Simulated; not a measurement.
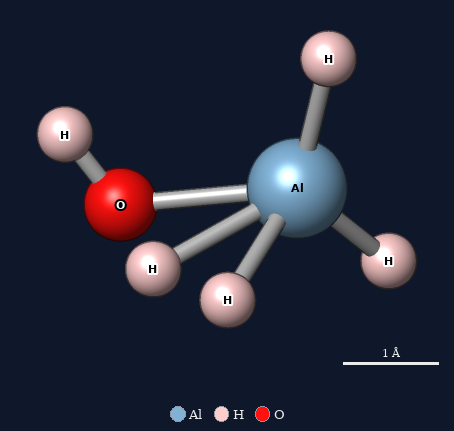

Figure 1. The structure as given in the input (ball-and-stick view, seen on its broad side). Sticks mark near contacts.

Molecular dynamics, with input and output: AlH5O (part 1 of 3)

System: AlH5O.
Method: RKS PBE/cc-pVDZ.

It belongs to a series of runs on one base structure; here: dynamics from the highest image of the converged band.

**Input file**
```yaml
crystal:
  periodic: [false, false, false]
  atoms:
    - { symbol: Al, position_ang: [0.047826, -0.213723, -0.100013] }
    - { symbol: H, position_ang: [-0.02568, -0.093753, 1.707105] }
    - { symbol: H, position_ang: [1.443753, 0.35047, -0.632042] }
    - { symbol: H, position_ang: [-1.399772, 0.119427, -0.702883] }
    - { symbol: O, position_ang: [0.193158, -2.012423, 0.579303] }
    - { symbol: H, position_ang: [-0.614151, -2.56267, 0.513775] }
    - { symbol: H, position_ang: [0.026164, -1.112427, 1.488754] }
basis:
  gaussian: { orbitals: cc-pVDZ }
hamiltonian:
  xc: pbe
md:
  timestep: 0.5
  n_steps: 200
  ensemble: nve
  temperature: 300.0
  initial_velocities: maxwell_boltzmann
  seed: 9065
```

Hardware: 1 thread of Arm Neoverse V2, 24 GiB of memory available, shared host.

Run as:
```bash
dft run input.yaml --threads 1 --pin off --max-ram 2048MiB --backend cpu --events-out ev --progress --plain --runs-dir out
```

**Log**
```
Engine: dft, aarch64-unknown-linux-gnu
Functional definition: PBE
  parameter kappa = 0.804
  parameter beta = 0.06672455060314922
  exchange = pbe_x(kappa = kappa, mu = beta*pi^2/3)
  correlation = pbe_c(beta = beta)
678 factors; their error is unknown
mean field evaluation 1: about -8713.5114 eV, gradient 5.1e1 eV
mean field evaluation 2: about -8684.7802 eV, gradient 1.3e2 eV
mean field evaluation 4: about -8718.3498 eV, gradient 3.4e0 eV
mean field evaluation 8: about -8718.3925 eV, gradient 1.8e-2 eV
mean field evaluation 16: about -8718.3565 eV, gradient 4.7e-5 eV
mean field -8718.35648438 eV, -320.3936912867 hartree, gradient 4.7e-5 eV, S^2 0.000000; 0 other end points of the search recorded, 0 dependent functions left out
the calculation of the forces begins
reference -8718.35652506 eV, -320.3936927816 hartree; 13, 13 occupied and 44, 44 virtual orbitals, 678 factors
md step     0: t =     0.00 fs  T =   300.0 K  F+E_penalty+E_count = -8718.35648438 eV  E_kin = 0.193890 eV  conserved = -8718.16259438 eV  (23 SCF iters)
these checks for a lower state are left out or cut short: starts, cluster_reference, orbital_swaps, neighbouring_geometries, increment
678 factors; their error is unknown
mean field -8718.35337718 eV, -320.3935770992 hartree, gradient 7.4e-6 eV, S^2 0.000000; 0 other end points of the search recorded, 0 dependent functions left out
the calculation of the forces begins
reference -8718.35341782 eV, -320.3935785926 hartree; 13, 13 occupied and 44, 44 virtual orbitals, 678 factors
md step     1: t =     0.50 fs  T =   295.3 K  F+E_penalty+E_count = -8718.35337718 eV  E_kin = 0.190838 eV  conserved = -8718.16253890 eV  (27 SCF iters)
[... from here on the SCF iterations and repeated set-up lines of each step are left out, up to the last step ...]
md step     2: t =     1.00 fs  T =   282.2 K  F+E_penalty+E_count = -8718.34478770 eV  E_kin = 0.182399 eV  conserved = -8718.16238834 eV  (27 SCF iters)
md step     3: t =     1.50 fs  T =   264.3 K  F+E_penalty+E_count = -8718.33303552 eV  E_kin = 0.170829 eV  conserved = -8718.16220697 eV  (27 SCF iters)
md step     4: t =     2.00 fs  T =   245.7 K  F+E_penalty+E_count = -8718.32089804 eV  E_kin = 0.158817 eV  conserved = -8718.16208103 eV  (27 SCF iters)
md step     5: t =     2.50 fs  T =   229.4 K  F+E_penalty+E_count = -8718.31031487 eV  E_kin = 0.148252 eV  conserved = -8718.16206334 eV  (27 SCF iters)
md step     6: t =     3.00 fs  T =   215.8 K  F+E_penalty+E_count = -8718.30159821 eV  E_kin = 0.139461 eV  conserved = -8718.16213709 eV  (27 SCF iters)
md step     7: t =     3.50 fs  T =   203.4 K  F+E_penalty+E_count = -8718.29367404 eV  E_kin = 0.131442 eV  conserved = -8718.16223222 eV  (27 SCF iters)
md step     8: t =     4.00 fs  T =   190.1 K  F+E_penalty+E_count = -8718.28512155 eV  E_kin = 0.122843 eV  conserved = -8718.16227810 eV  (27 SCF iters)
md step     9: t =     4.50 fs  T =   174.8 K  F+E_penalty+E_count = -8718.27524506 eV  E_kin = 0.112999 eV  conserved = -8718.16224556 eV  (27 SCF iters)
md step    10: t =     5.00 fs  T =   158.4 K  F+E_penalty+E_count = -8718.26453945 eV  E_kin = 0.102386 eV  conserved = -8718.16215316 eV  (27 SCF iters)
md step    11: t =     5.50 fs  T =   142.9 K  F+E_penalty+E_count = -8718.25443175 eV  E_kin = 0.092386 eV  conserved = -8718.16204588 eV  (27 SCF iters)
md step    12: t =     6.00 fs  T =   130.9 K  F+E_penalty+E_count = -8718.24659468 eV  E_kin = 0.084625 eV  conserved = -8718.16197016 eV  (27 SCF iters)
md step    13: t =     6.50 fs  T =   124.2 K  F+E_penalty+E_count = -8718.24221506 eV  E_kin = 0.080257 eV  conserved = -8718.16195773 eV  (27 SCF iters)
md step    14: t =     7.00 fs  T =   123.0 K  F+E_penalty+E_count = -8718.24148310 eV  E_kin = 0.079464 eV  conserved = -8718.16201915 eV  (27 SCF iters)
md step    15: t =     7.50 fs  T =   125.8 K  F+E_penalty+E_count = -8718.24342159 eV  E_kin = 0.081280 eV  conserved = -8718.16214193 eV  (27 SCF iters)
md step    16: t =     8.00 fs  T =   129.7 K  F+E_penalty+E_count = -8718.24608719 eV  E_kin = 0.083795 eV  conserved = -8718.16229233 eV  (27 SCF iters)
md step    17: t =     8.50 fs  T =   131.1 K  F+E_penalty+E_count = -8718.24711957 eV  E_kin = 0.084699 eV  conserved = -8718.16242015 eV  (24 SCF iters)
md step    18: t =     9.00 fs  T =   127.0 K  F+E_penalty+E_count = -8718.24454565 eV  E_kin = 0.082074 eV  conserved = -8718.16247152 eV  (27 SCF iters)
md step    19: t =     9.50 fs  T =   116.4 K  F+E_penalty+E_count = -8718.23761379 eV  E_kin = 0.075201 eV  conserved = -8718.16241319 eV  (27 SCF iters)
md step    20: t =    10.00 fs  T =   100.6 K  F+E_penalty+E_count = -8718.22727960 eV  E_kin = 0.065020 eV  conserved = -8718.16225953 eV  (27 SCF iters)
md step    21: t =    10.50 fs  T =    83.4 K  F+E_penalty+E_count = -8718.21595350 eV  E_kin = 0.053875 eV  conserved = -8718.16207829 eV  (27 SCF iters)
md step    22: t =    11.00 fs  T =    68.8 K  F+E_penalty+E_count = -8718.20644279 eV  E_kin = 0.044483 eV  conserved = -8718.16195952 eV  (27 SCF iters)
md step    23: t =    11.50 fs  T =    59.8 K  F+E_penalty+E_count = -8718.20058906 eV  E_kin = 0.038633 eV  conserved = -8718.16195618 eV  (27 SCF iters)
md step    24: t =    12.00 fs  T =    56.4 K  F+E_penalty+E_count = -8718.19847222 eV  E_kin = 0.036425 eV  conserved = -8718.16204685 eV  (27 SCF iters)
md step    25: t =    12.50 fs  T =    56.6 K  F+E_penalty+E_count = -8718.19872393 eV  E_kin = 0.036569 eV  conserved = -8718.16215511 eV  (27 SCF iters)
md step    26: t =    13.00 fs  T =    58.0 K  F+E_penalty+E_count = -8718.19967105 eV  E_kin = 0.037465 eV  conserved = -8718.16220651 eV  (27 SCF iters)
md step    27: t =    13.50 fs  T =    59.3 K  F+E_penalty+E_count = -8718.20047611 eV  E_kin = 0.038304 eV  conserved = -8718.16217254 eV  (27 SCF iters)
md step    28: t =    14.00 fs  T =    61.2 K  F+E_penalty+E_count = -8718.20160611 eV  E_kin = 0.039531 eV  conserved = -8718.16207500 eV  (27 SCF iters)
md step    29: t =    14.50 fs  T =    65.9 K  F+E_penalty+E_count = -8718.20453106 eV  E_kin = 0.042568 eV  conserved = -8718.16196281 eV  (27 SCF iters)
md step    30: t =    15.00 fs  T =    76.0 K  F+E_penalty+E_count = -8718.21097961 eV  E_kin = 0.049094 eV  conserved = -8718.16188560 eV  (27 SCF iters)
md step    31: t =    15.50 fs  T =    93.3 K  F+E_penalty+E_count = -8718.22215851 eV  E_kin = 0.060281 eV  conserved = -8718.16187709 eV  (27 SCF iters)
md step    32: t =    16.00 fs  T =   118.0 K  F+E_penalty+E_count = -8718.23820880 eV  E_kin = 0.076260 eV  conserved = -8718.16194882 eV  (27 SCF iters)
md step    33: t =    16.50 fs  T =   148.4 K  F+E_penalty+E_count = -8718.25801767 eV  E_kin = 0.095929 eV  conserved = -8718.16208901 eV  (27 SCF iters)
md step    34: t =    17.00 fs  T =   181.3 K  F+E_penalty+E_count = -8718.27941086 eV  E_kin = 0.117147 eV  conserved = -8718.16226420 eV  (27 SCF iters)
md step    35: t =    17.50 fs  T =   212.4 K  F+E_penalty+E_count = -8718.29969766 eV  E_kin = 0.137273 eV  conserved = -8718.16242442 eV  (23 SCF iters)
md step    36: t =    18.00 fs  T =   238.2 K  F+E_penalty+E_count = -8718.31647156 eV  E_kin = 0.153955 eV  conserved = -8718.16251612 eV  (27 SCF iters)
md step    37: t =    18.50 fs  T =   256.8 K  F+E_penalty+E_count = -8718.32844634 eV  E_kin = 0.165941 eV  conserved = -8718.16250510 eV  (27 SCF iters)
md step    38: t =    19.00 fs  T =   268.6 K  F+E_penalty+E_count = -8718.33596812 eV  E_kin = 0.173567 eV  conserved = -8718.16240146 eV  (27 SCF iters)
md step    39: t =    19.50 fs  T =   276.3 K  F+E_penalty+E_count = -8718.34083839 eV  E_kin = 0.178573 eV  conserved = -8718.16226534 eV  (27 SCF iters)
md step    40: t =    20.00 fs  T =   283.5 K  F+E_penalty+E_count = -8718.34538491 eV  E_kin = 0.183208 eV  conserved = -8718.16217681 eV  (27 SCF iters)
md step    41: t =    20.50 fs  T =   292.6 K  F+E_penalty+E_count = -8718.35125768 eV  E_kin = 0.189079 eV  conserved = -8718.16217902 eV  (27 SCF iters)
md step    42: t =    21.00 fs  T =   304.1 K  F+E_penalty+E_count = -8718.35877859 eV  E_kin = 0.196536 eV  conserved = -8718.16224270 eV  (27 SCF iters)
md step    43: t =    21.50 fs  T =   317.3 K  F+E_penalty+E_count = -8718.36735365 eV  E_kin = 0.205066 eV  conserved = -8718.16228788 eV  (27 SCF iters)
md step    44: t =    22.00 fs  T =   331.7 K  F+E_penalty+E_count = -8718.37662431 eV  E_kin = 0.214376 eV  conserved = -8718.16224820 eV  (27 SCF iters)
md step    45: t =    22.50 fs  T =   348.6 K  F+E_penalty+E_count = -8718.38742113 eV  E_kin = 0.225297 eV  conserved = -8718.16212432 eV  (27 SCF iters)
md step    46: t =    23.00 fs  T =   370.9 K  F+E_penalty+E_count = -8718.40173242 eV  E_kin = 0.239743 eV  conserved = -8718.16198934 eV  (27 SCF iters)
md step    47: t =    23.50 fs  T =   401.8 K  F+E_penalty+E_count = -8718.42162292 eV  E_kin = 0.259682 eV  conserved = -8718.16194107 eV  (27 SCF iters)
md step    48: t =    24.00 fs  T =   442.1 K  F+E_penalty+E_count = -8718.44778536 eV  E_kin = 0.285745 eV  conserved = -8718.16204017 eV  (27 SCF iters)
md step    49: t =    24.50 fs  T =   489.5 K  F+E_penalty+E_count = -8718.47864974 eV  E_kin = 0.316378 eV  conserved = -8718.16227222 eV  (27 SCF iters)
md step    50: t =    25.00 fs  T =   538.5 K  F+E_penalty+E_count = -8718.51060623 eV  E_kin = 0.348047 eV  conserved = -8718.16255888 eV  (27 SCF iters)
md step    51: t =    25.50 fs  T =   582.4 K  F+E_penalty+E_count = -8718.53918907 eV  E_kin = 0.376387 eV  conserved = -8718.16280255 eV  (27 SCF iters)
md step    52: t =    26.00 fs  T =   615.3 K  F+E_penalty+E_count = -8718.56057457 eV  E_kin = 0.397646 eV  conserved = -8718.16292857 eV  (27 SCF iters)
md step    53: t =    26.50 fs  T =   634.2 K  F+E_penalty+E_count = -8718.57276073 eV  E_kin = 0.409857 eV  conserved = -8718.16290330 eV  (23 SCF iters)
md step    54: t =    27.00 fs  T =   639.6 K  F+E_penalty+E_count = -8718.57612984 eV  E_kin = 0.413398 eV  conserved = -8718.16273171 eV  (27 SCF iters)
md step    55: t =    27.50 fs  T =   635.8 K  F+E_penalty+E_count = -8718.57338133 eV  E_kin = 0.410927 eV  conserved = -8718.16245454 eV  (27 SCF iters)
md step    56: t =    28.00 fs  T =   629.3 K  F+E_penalty+E_count = -8718.56888334 eV  E_kin = 0.406738 eV  conserved = -8718.16214536 eV  (26 SCF iters)
md step    57: t =    28.50 fs  T =   627.6 K  F+E_penalty+E_count = -8718.56749737 eV  E_kin = 0.405596 eV  conserved = -8718.16190088 eV  (26 SCF iters)
md step    58: t =    29.00 fs  T =   636.3 K  F+E_penalty+E_count = -8718.57305468 eV  E_kin = 0.411241 eV  conserved = -8718.16181413 eV  (26 SCF iters)
md step    59: t =    29.50 fs  T =   657.6 K  F+E_penalty+E_count = -8718.58692071 eV  E_kin = 0.424986 eV  conserved = -8718.16193452 eV  (25 SCF iters)
md step    60: t =    30.00 fs  T =   688.5 K  F+E_penalty+E_count = -8718.60724751 eV  E_kin = 0.445007 eV  conserved = -8718.16224034 eV  (24 SCF iters)
md step    61: t =    30.50 fs  T =   722.1 K  F+E_penalty+E_count = -8718.62934729 eV  E_kin = 0.466713 eV  conserved = -8718.16263423 eV  (24 SCF iters)
md step    62: t =    31.00 fs  T =   749.3 K  F+E_penalty+E_count = -8718.64724146 eV  E_kin = 0.484279 eV  conserved = -8718.16296295 eV  (24 SCF iters)
md step    63: t =    31.50 fs  T =   762.8 K  F+E_penalty+E_count = -8718.65606294 eV  E_kin = 0.493007 eV  conserved = -8718.16305623 eV  (24 SCF iters)
md step    64: t =    32.00 fs  T =   761.0 K  F+E_penalty+E_count = -8718.65464489 eV  E_kin = 0.491844 eV  conserved = -8718.16280116 eV  (24 SCF iters)
md step    65: t =    32.50 fs  T =   750.2 K  F+E_penalty+E_count = -8718.64710272 eV  E_kin = 0.484850 eV  conserved = -8718.16225276 eV  (24 SCF iters)
md step    66: t =    33.00 fs  T =   742.9 K  F+E_penalty+E_count = -8718.64181870 eV  E_kin = 0.480127 eV  conserved = -8718.16169155 eV  (24 SCF iters)
md step    67: t =    33.50 fs  T =   751.5 K  F+E_penalty+E_count = -8718.64717674 eV  E_kin = 0.485688 eV  conserved = -8718.16148860 eV  (24 SCF iters)
md step    68: t =    34.00 fs  T =   780.4 K  F+E_penalty+E_count = -8718.66615581 eV  E_kin = 0.504344 eV  conserved = -8718.16181152 eV  (24 SCF iters)
md step    69: t =    34.50 fs  T =   822.3 K  F+E_penalty+E_count = -8718.69395100 eV  E_kin = 0.531483 eV  conserved = -8718.16246765 eV  (23 SCF iters)
md step    70: t =    35.00 fs  T =   862.9 K  F+E_penalty+E_count = -8718.72077898 eV  E_kin = 0.557704 eV  conserved = -8718.16307501 eV  (23 SCF iters)
md step    71: t =    35.50 fs  T =   888.4 K  F+E_penalty+E_count = -8718.73749681 eV  E_kin = 0.574143 eV  conserved = -8718.16335351 eV  (23 SCF iters)
md step    72: t =    36.00 fs  T =   892.2 K  F+E_penalty+E_count = -8718.73988196 eV  E_kin = 0.576633 eV  conserved = -8718.16324879 eV  (23 SCF iters)
md step    73: t =    36.50 fs  T =   876.9 K  F+E_penalty+E_count = -8718.72962104 eV  E_kin = 0.566751 eV  conserved = -8718.16286997 eV  (24 SCF iters)
md step    74: t =    37.00 fs  T =   851.5 K  F+E_penalty+E_count = -8718.71273345 eV  E_kin = 0.550347 eV  conserved = -8718.16238655 eV  (24 SCF iters)
md step    75: t =    37.50 fs  T =   827.7 K  F+E_penalty+E_count = -8718.69692238 eV  E_kin = 0.534955 eV  conserved = -8718.16196779 eV  (23 SCF iters)
md step    76: t =    38.00 fs  T =   815.6 K  F+E_penalty+E_count = -8718.68886115 eV  E_kin = 0.527111 eV  conserved = -8718.16175051 eV  (24 SCF iters)
md step    77: t =    38.50 fs  T =   820.3 K  F+E_penalty+E_count = -8718.69199992 eV  E_kin = 0.530191 eV  conserved = -8718.16180865 eV  (25 SCF iters)
md step    78: t =    39.00 fs  T =   840.6 K  F+E_penalty+E_count = -8718.70539464 eV  E_kin = 0.543264 eV  conserved = -8718.16213029 eV  (23 SCF iters)
md step    79: t =    39.50 fs  T =   868.5 K  F+E_penalty+E_count = -8718.72392992 eV  E_kin = 0.561318 eV  conserved = -8718.16261235 eV  (23 SCF iters)
md step    80: t =    40.00 fs  T =   892.6 K  F+E_penalty+E_count = -8718.73998968 eV  E_kin = 0.576911 eV  conserved = -8718.16307918 eV  (23 SCF iters)
md step    81: t =    40.50 fs  T =   902.0 K  F+E_penalty+E_count = -8718.74628184 eV  E_kin = 0.582968 eV  conserved = -8718.16331390 eV  (23 SCF iters)
md step    82: t =    41.00 fs  T =   891.4 K  F+E_penalty+E_count = -8718.73923440 eV  E_kin = 0.576104 eV  conserved = -8718.16313011 eV  (23 SCF iters)
md step    83: t =    41.50 fs  T =   865.3 K  F+E_penalty+E_count = -8718.72174088 eV  E_kin = 0.559227 eV  conserved = -8718.16251389 eV  (23 SCF iters)
md step    84: t =    42.00 fs  T =   837.6 K  F+E_penalty+E_count = -8718.70312522 eV  E_kin = 0.541368 eV  conserved = -8718.16175728 eV  (23 SCF iters)
md step    85: t =    42.50 fs  T =   825.1 K  F+E_penalty+E_count = -8718.69460664 eV  E_kin = 0.533246 eV  conserved = -8718.16136075 eV  (23 SCF iters)
md step    86: t =    43.00 fs  T =   836.0 K  F+E_penalty+E_count = -8718.70196915 eV  E_kin = 0.540333 eV  conserved = -8718.16163641 eV  (23 SCF iters)
md step    87: t =    43.50 fs  T =   864.5 K  F+E_penalty+E_count = -8718.72111033 eV  E_kin = 0.558712 eV  conserved = -8718.16239864 eV  (23 SCF iters)
md step    88: t =    44.00 fs  T =   893.7 K  F+E_penalty+E_count = -8718.74072190 eV  E_kin = 0.577585 eV  conserved = -8718.16313718 eV  (23 SCF iters)
md step    89: t =    44.50 fs  T =   907.1 K  F+E_penalty+E_count = -8718.74971286 eV  E_kin = 0.586260 eV  conserved = -8718.16345325 eV  (23 SCF iters)
md step    90: t =    45.00 fs  T =   897.4 K  F+E_penalty+E_count = -8718.74323662 eV  E_kin = 0.579958 eV  conserved = -8718.16327814 eV  (23 SCF iters)
md step    91: t =    45.50 fs  T =   868.3 K  F+E_penalty+E_count = -8718.72395314 eV  E_kin = 0.561163 eV  conserved = -8718.16279056 eV  (24 SCF iters)
md step    92: t =    46.00 fs  T =   831.2 K  F+E_penalty+E_count = -8718.69945087 eV  E_kin = 0.537204 eV  conserved = -8718.16224703 eV  (23 SCF iters)
md step    93: t =    46.50 fs  T =   799.1 K  F+E_penalty+E_count = -8718.67829104 eV  E_kin = 0.516427 eV  conserved = -8718.16186422 eV  (24 SCF iters)
md step    94: t =    47.00 fs  T =   781.1 K  F+E_penalty+E_count = -8718.66656359 eV  E_kin = 0.504803 eV  conserved = -8718.16176093 eV  (24 SCF iters)
md step    95: t =    47.50 fs  T =   779.8 K  F+E_penalty+E_count = -8718.66594924 eV  E_kin = 0.504006 eV  conserved = -8718.16194332 eV  (23 SCF iters)
md step    96: t =    48.00 fs  T =   791.0 K  F+E_penalty+E_count = -8718.67355574 eV  E_kin = 0.511225 eV  conserved = -8718.16233040 eV  (23 SCF iters)
md step    97: t =    48.50 fs  T =   805.2 K  F+E_penalty+E_count = -8718.68317971 eV  E_kin = 0.520385 eV  conserved = -8718.16279476 eV  (23 SCF iters)
md step    98: t =    49.00 fs  T =   811.1 K  F+E_penalty+E_count = -8718.68737910 eV  E_kin = 0.524192 eV  conserved = -8718.16318752 eV  (23 SCF iters)
md step    99: t =    49.50 fs  T =   799.3 K  F+E_penalty+E_count = -8718.67992504 eV  E_kin = 0.516578 eV  conserved = -8718.16334700 eV  (23 SCF iters)
md step   100: t =    50.00 fs  T =   766.3 K  F+E_penalty+E_count = -8718.65838978 eV  E_kin = 0.495255 eV  conserved = -8718.16313469 eV  (23 SCF iters)
md step   101: t =    50.50 fs  T =   717.4 K  F+E_penalty+E_count = -8718.62618365 eV  E_kin = 0.463639 eV  conserved = -8718.16254514 eV  (23 SCF iters)
md step   102: t =    51.00 fs  T =   666.2 K  F+E_penalty+E_count = -8718.59240108 eV  E_kin = 0.430578 eV  conserved = -8718.16182340 eV  (24 SCF iters)
md step   103: t =    51.50 fs  T =   629.0 K  F+E_penalty+E_count = -8718.56794123 eV  E_kin = 0.406540 eV  conserved = -8718.16140144 eV  (24 SCF iters)
md step   104: t =    52.00 fs  T =   615.1 K  F+E_penalty+E_count = -8718.55908684 eV  E_kin = 0.397511 eV  conserved = -8718.16157572 eV  (24 SCF iters)
md step   105: t =    52.50 fs  T =   620.4 K  F+E_penalty+E_count = -8718.56321423 eV  E_kin = 0.400992 eV  conserved = -8718.16222239 eV  (24 SCF iters)
md step   106: t =    53.00 fs  T =   630.8 K  F+E_penalty+E_count = -8718.57059467 eV  E_kin = 0.407691 eV  conserved = -8718.16290358 eV  (24 SCF iters)
md step   107: t =    53.50 fs  T =   630.6 K  F+E_penalty+E_count = -8718.57081307 eV  E_kin = 0.407577 eV  conserved = -8718.16323565 eV  (24 SCF iters)
```

Time and hardware: the PBE/cc-pVDZ dynamics run behind this (7 atoms in its input) took 3.6 min of wall time on one thread of Arm Neoverse V2. The machine was shared with other jobs. The program was a development build.
